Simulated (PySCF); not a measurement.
# C$_{4}$H$_{7}$B: one change and its effect

System: C$_{4}$H$_{7}$B.
Method of the first run: GIAO PBE0/6-31G* NMR shielding, non-relativistic, gas phase (PySCF 2.14.0).

The geometry comes from this level: PBE0-D3(BJ)/def2-SVP. Text and figures count atoms from 1; the logs count them from 0 in places.

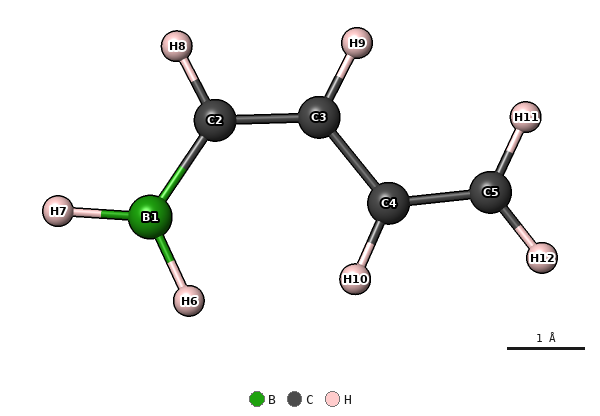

Fig. 1: The structure as given in the input (ball-and-stick view, seen on its broad side; atoms are numbered from 1 in the order of the input). Bond lengths as drawn: B–C 1.54 Å, B–H 1.21 Å, C–C 1.34 to 1.45 Å and C–H 1.09 to 1.10 Å.

### Input, the first run
```
{"job": {"kind": "nmr", "xc": "PBE0", "basis": "6-31G*", "pop": true}, "charge": 0, "multiplicity": 1}
B      1.905132    -0.955245     0.615933
C      1.248690     0.431982     0.671495
C      0.011564     0.743367     0.192806
C     -0.922019    -0.156009    -0.454076
C     -2.122520     0.249574    -0.897822
H      1.333479    -1.909869     0.140093
H      3.021559    -1.119550     1.052801
H      1.798738     1.264138     1.126702
H     -0.347749     1.777903     0.289933
H     -0.618814    -1.199550    -0.575696
H     -2.447220     1.289384    -0.787805
H     -2.817156    -0.440131    -1.383239
```

The first line tells a small driver script what to run in PySCF; the rest is the geometry in Å.

Launched with:
```bash
OMP_NUM_THREADS=1 python <driver script> task.json out
```

Hardware: 1 CPU thread, shared host.

### Output (the first run)
```
coarse grid: 9776 points
cycle   1  E = -181.1923867959  dE =  3.179e-01  |g| = 3.241e-01  |ddm| = 3.069e+00
cycle   2  E = -181.1864405534  dE =  5.946e-03  |g| = 3.598e-01  |ddm| = 7.217e-01
cycle   3  E = -181.2217545709  dE = -3.531e-02  |g| = 1.059e-01  |ddm| = 4.605e-01
cycle   4  E = -181.2248575074  dE = -3.103e-03  |g| = 2.193e-02  |ddm| = 1.177e-01
cycle   5  E = -181.2249978165  dE = -1.403e-04  |g| = 5.315e-03  |ddm| = 2.908e-02
cycle   6  E = -181.2250066433  dE = -8.827e-06  |g| = 1.934e-03  |ddm| = 6.735e-03
final grid: 93648 points
cycle   7  E = -181.1843281112  dE = -2.133e-05  |g| = 6.439e-03  |ddm| = 2.269e-02
cycle   8  E = -181.1843265263  dE =  1.585e-06  |g| = 7.078e-03  |ddm| = 1.290e-02
cycle   9  E = -181.1843396027  dE = -1.308e-05  |g| = 1.416e-03  |ddm| = 6.477e-03
cycle  10  E = -181.1843401550  dE = -5.524e-07  |g| = 1.949e-04  |ddm| = 1.459e-03
cycle  11  E = -181.1843401649  dE = -9.908e-09  |g| = 6.465e-05  |ddm| = 2.369e-04
cycle  12  E = -181.1843401659  dE = -9.062e-10  |g| = 2.697e-05  |ddm| = 7.859e-05
converged SCF energy = -181.1843401659

GIAO shielding tensors (ppm)
atom      isotropic    diamagn.    paramagn.     s11        s22        s33       span
  0 B       51.186     197.786    -146.600      4.445      8.365    140.749    136.303
  1 C       63.756     250.174    -186.418    -44.389     51.464    184.193    228.582
  2 C       38.705     254.810    -216.105    -62.439     30.815    147.739    210.178
  3 C       64.102     255.441    -191.339    -41.018     59.104    174.219    215.237
  4 C       68.678     258.119    -189.441    -28.299     67.958    166.376    194.675
  5 H       24.602      31.657      -7.055     19.321     26.639     27.847      8.526
  6 H       25.066      29.270      -4.203     20.884     26.693     27.622      6.738
  7 H       25.084      28.768      -3.684     22.203     24.545     28.504      6.300
  8 H       24.739      30.846      -6.108     21.788     23.752     28.676      6.888
  9 H       24.306      32.336      -8.030     22.249     22.562     28.107      5.858
 10 H       26.269      30.807      -4.538     23.666     25.900     29.241      5.576
 11 H       26.233      29.498      -3.265     24.183     25.730     28.784      4.601
```

For the second run the input was changed thus:
```diff
-"basis": "6-31G*"
+"basis": "6-311+G(2d,p)"
```

Predict how the results change.

The total energy of the second run is 33.4 kcal/mol lower, which measures the change of settings and not a stability. The HOMO goes from −7.01 to −7.27 eV. The LUMO goes from −2.05 to −2.39 eV. The dipole moment goes from 1.99 to 1.93 D. Of all shieldings, the largest change is that of C3, by −19.8 ppm. Diffuse functions give room to the loosely bound empty orbitals, which lowers the LUMO. The SCF takes 13 iterations against 12. The basis functions go from 84 to 177.

### Output (the second run)
```
coarse grid: 9776 points
cycle   1  E = -181.2131563116  dE =  3.159e-01  |g| = 3.208e-01  |ddm| = 3.071e+00
cycle   2  E = -181.2045336751  dE =  8.623e-03  |g| = 3.730e-01  |ddm| = 8.109e-01
cycle   3  E = -181.2420426591  dE = -3.751e-02  |g| = 1.011e-01  |ddm| = 4.449e-01
cycle   4  E = -181.2446337786  dE = -2.591e-03  |g| = 3.028e-02  |ddm| = 1.014e-01
cycle   5  E = -181.2448939466  dE = -2.602e-04  |g| = 5.061e-03  |ddm| = 3.548e-02
cycle   6  E = -181.2449020978  dE = -8.151e-06  |g| = 1.950e-03  |ddm| = 7.344e-03
final grid: 93648 points
cycle   7  E = -181.2375433968  dE = -4.363e-05  |g| = 6.373e-03  |ddm| = 1.233e-01
cycle   8  E = -181.2375404659  dE =  2.931e-06  |g| = 7.233e-03  |ddm| = 1.310e-02
cycle   9  E = -181.2375535945  dE = -1.313e-05  |g| = 1.394e-03  |ddm| = 6.409e-03
cycle  10  E = -181.2375541040  dE = -5.095e-07  |g| = 3.138e-04  |ddm| = 1.387e-03
cycle  11  E = -181.2375541298  dE = -2.576e-08  |g| = 8.514e-05  |ddm| = 3.573e-04
cycle  12  E = -181.2375541312  dE = -1.468e-09  |g| = 3.697e-05  |ddm| = 9.918e-05
cycle  13  E = -181.2375541316  dE = -3.599e-10  |g| = 1.014e-05  |ddm| = 4.258e-05
converged SCF energy = -181.2375541316

GIAO shielding tensors (ppm)
atom      isotropic    diamagn.    paramagn.     s11        s22        s33       span
  0 B       37.931     196.483    -158.552    -11.750     -8.977    134.518    146.269
  1 C       46.381     254.195    -207.815    -74.236     36.562    176.816    251.052
  2 C       18.916     252.883    -233.966    -91.502     10.916    137.336    228.838
  3 C       44.457     253.415    -208.958    -71.940     38.330    166.981    238.922
  4 C       53.351     259.254    -205.903    -53.988     54.087    159.955    213.943
  5 H       24.129      31.388      -7.260     18.525     26.229     27.632      9.107
  6 H       24.729      29.700      -4.971     20.179     26.872     27.136      6.957
  7 H       24.491      30.317      -5.825     20.976     24.211     28.287      7.310
  8 H       23.889      30.516      -6.627     20.043     23.233     28.389      8.346
  9 H       23.381      31.351      -7.970     20.650     21.847     27.646      6.996
 10 H       25.618      31.924      -6.307     22.802     25.466     28.586      5.784
 11 H       25.647      30.624      -4.977     23.425     25.124     28.392      4.967
```

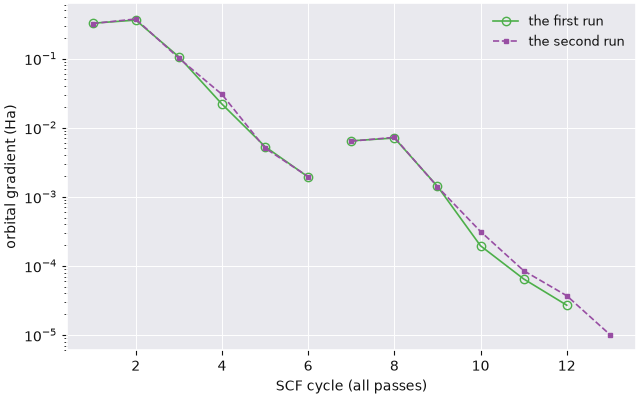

Fig. 2: Convergence of the two runs: orbital gradient against the SCF cycle. A break in a curve parts two SCF passes (coarse and final grid). The first run takes 12 cycles in all, and the second run takes 13.

### The two runs side by side

```tsv
quantity	the first run	the second run
outcome	converged	converged
total energy (hartree)	−181.184340	−181.237554
HOMO (eV)	−7.01	−7.27
LUMO (eV)	−2.05	−2.39
dipole moment (D)	1.99	1.93
shielding of B1 (ppm)	51.2	37.9
shielding of C2 (ppm)	63.8	46.4
shielding of C3 (ppm)	38.7	18.9
shielding of C4 (ppm)	64.1	44.5
shielding of C5 (ppm)	68.7	53.4
shielding of H9 (ppm)	24.7	23.9
shielding of H10 (ppm)	24.3	23.4
SCF iterations	12	13
basis functions	84	177
wall time (shared host)	5.6 s	15 s
```

Hardware used for the timed runs behind this: one thread of Arm Neoverse V2. The machines were shared with other jobs.
